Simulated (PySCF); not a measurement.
# NMR shielding calculation, with input and output: C4H10N2OSi

C4H10N2OSi, computed with GIAO PW91/pcSseg-1 NMR shielding, non-relativistic, IEF-PCM dimethylsulfoxide (PySCF 2.14.0).

The geometry comes from this level: GFN2-xTB. It belongs to a series of runs on one base structure; here: solvent dimethylsulfoxide; PW91/pcSseg-1; grid level 4. Figures and captions count atoms from 1; the log counts them from 0 in places.

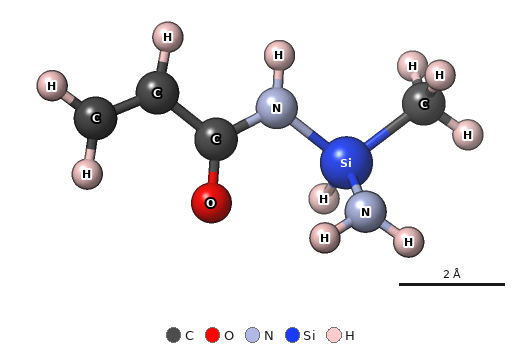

*The input geometry (ball-and-stick view, seen at a tilt).*

## Summary

| quantity | value |
| --- | --- |
| outcome | converged |
| total energy | −632.555506 hartree |
| HOMO | −5.96 eV |
| LUMO | −2.16 eV |
| dipole moment | 3.37 D |
| isotropic shielding, C | 10.3 to 185.6 ppm |
| isotropic shielding, O | −22.2 ppm |
| isotropic shielding, N | 113.0 to 240.6 ppm |
| isotropic shielding, Si | 356.0 ppm |
| isotropic shielding, H | 24.9 to 31.6 ppm |
| hardware | 1 CPU thread, shared host |
| wall time | 46 s |
| peak memory | 0.85 GiB |

Settings chosen away from the usual ones: solvent dimethylsulfoxide; PW91/pcSseg-1; grid level 4.

## Input
```
{"job": {"kind": "nmr", "xc": "PW91", "basis": "pcSseg-1", "solvent": "dimethylsulfoxide", "pop": false, "grid": 4}, "charge": 0, "multiplicity": 1}
C      3.652506    -0.035726     0.057834
C      2.488424     0.575509    -0.100613
C      1.209627    -0.169210    -0.012425
O      1.146812    -1.370131     0.193423
N      0.079881     0.548724    -0.173459
Si    -1.442369    -0.323891    -0.059310
C     -2.813531     0.937989    -0.389757
N     -1.435285    -1.442951    -1.365339
H      4.594628     0.482259    -0.000948
H      3.675988    -1.094649     0.257438
H      2.422336     1.636484    -0.300619
H      0.156246     1.536395    -0.349529
H     -1.521510    -0.834363     1.313676
H     -2.786241     1.758323     0.319098
H     -2.752362     1.354853    -1.389182
H     -3.781037     0.459859    -0.292648
H     -2.272597    -1.962778    -1.573510
H     -0.630272    -2.050379    -1.410547
```

The first line tells a small driver script what to run in PySCF; the rest is the geometry in Å.

Launch command:
```bash
OMP_NUM_THREADS=1 python <driver script> task.json out
```

## What the program printed
```
coarse grid: 15384 points
cycle   1  E = -632.2204095525  dE =  9.519e-01  |g| = 1.136e+00  |ddm| = 3.904e+00
cycle   2  E = -631.1987735062  dE =  1.022e+00  |g| = 2.407e+00  |ddm| = 3.730e+00
cycle   3  E = -632.4027804712  dE = -1.204e+00  |g| = 6.097e-01  |ddm| = 3.198e+00
cycle   4  E = -632.4792575696  dE = -7.648e-02  |g| = 1.234e-01  |ddm| = 5.203e-01
cycle   5  E = -632.4805590671  dE = -1.301e-03  |g| = 9.157e-02  |ddm| = 1.555e-01
cycle   6  E = -632.4825166708  dE = -1.958e-03  |g| = 1.492e-02  |ddm| = 7.822e-02
cycle   7  E = -632.4825615051  dE = -4.483e-05  |g| = 7.028e-03  |ddm| = 1.829e-02
cycle   8  E = -632.4825721803  dE = -1.068e-05  |g| = 1.563e-03  |ddm| = 7.347e-03
cycle   9  E = -632.4825726582  dE = -4.779e-07  |g| = 6.996e-04  |ddm| = 1.616e-03
final grid: 384448 points
cycle  10  E = -632.5554548305  dE = -2.818e-05  |g| = 1.541e-02  |ddm| = 3.773e-02
cycle  11  E = -632.5552445657  dE =  2.103e-04  |g| = 3.556e-02  |ddm| = 3.880e-02
cycle  12  E = -632.5554967488  dE = -2.522e-04  |g| = 6.540e-03  |ddm| = 3.073e-02
cycle  13  E = -632.5555054539  dE = -8.705e-06  |g| = 8.153e-04  |ddm| = 5.468e-03
cycle  14  E = -632.5555055858  dE = -1.319e-07  |g| = 3.387e-04  |ddm| = 9.682e-04
cycle  15  E = -632.5555056095  dE = -2.374e-08  |g| = 1.166e-04  |ddm| = 3.186e-04
cycle  16  E = -632.5555056129  dE = -3.411e-09  |g| = 2.567e-05  |ddm| = 9.742e-05
cycle  17  E = -632.5555056131  dE = -1.432e-10  |g| = 9.635e-06  |ddm| = 2.870e-05
```

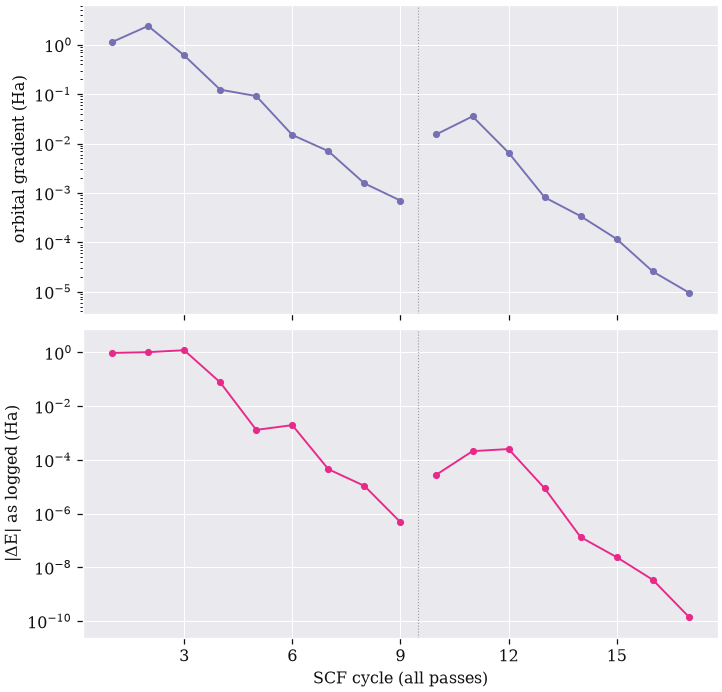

*Convergence of the self-consistent field: orbital gradient and size of the energy change against the SCF cycle. The dotted line marks the change from a coarse to the final integration grid.*

The first 9 cycles use a coarse grid, the final grid takes over at cycle 10, and the field converges after 17 cycles in all.

```
converged SCF energy = -632.5555056131

GIAO shielding tensors (ppm)
atom      isotropic    diamagn.    paramagn.     s11        s22        s33       span
  0 C       46.251     250.784    -204.533    -70.775     37.911    171.616    242.391
  1 C       43.613     256.351    -212.738    -63.838     57.489    137.188    201.026
  2 C       10.344     249.611    -239.267    -61.180      2.715     89.496    150.675
  3 O      -22.176     406.772    -428.947   -263.478   -141.571    338.522    601.999
  4 N      113.042     331.955    -218.913     15.635    141.396    182.094    166.460
  5 Si     356.048     883.361    -527.313    321.167    351.236    395.741     74.574
  6 C      185.586     253.765     -68.179    176.533    186.422    193.803     17.270
  7 N      240.631     318.545     -77.914    213.604    246.979    261.310     47.706
  8 H       25.451      26.402      -0.951     22.979     25.216     28.159      5.180
  9 H       24.940      31.245      -6.305     21.447     24.441     28.932      7.485
 10 H       25.136      31.620      -6.484     22.817     23.351     29.241      6.424
 11 H       25.825      36.671     -10.846     20.754     27.588     29.133      8.379
 12 H       25.970      31.955      -5.985     23.317     23.752     30.841      7.524
 13 H       31.617      31.491       0.126     27.296     28.878     38.677     11.381
 14 H       31.427      31.218       0.209     27.561     29.053     37.669     10.108
 15 H       31.425      28.666       2.759     27.166     28.953     38.156     10.990
 16 H       30.762      29.805       0.957     23.981     26.439     41.866     17.885
 17 H       30.014      33.313      -3.300     21.295     28.502     40.243     18.948
```

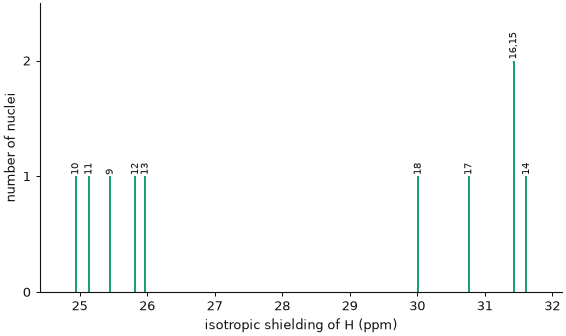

*Isotropic shieldings of the hydrogen nuclei in this fixed geometry, labelled by atom number; shielding grows to the right, so chemical shift grows to the left.*

The least shielded is H10 (24.9 ppm), the most shielded H14 (31.6 ppm).

Hardware used: one thread of Arm Neoverse V1. The machine was shared with other jobs.
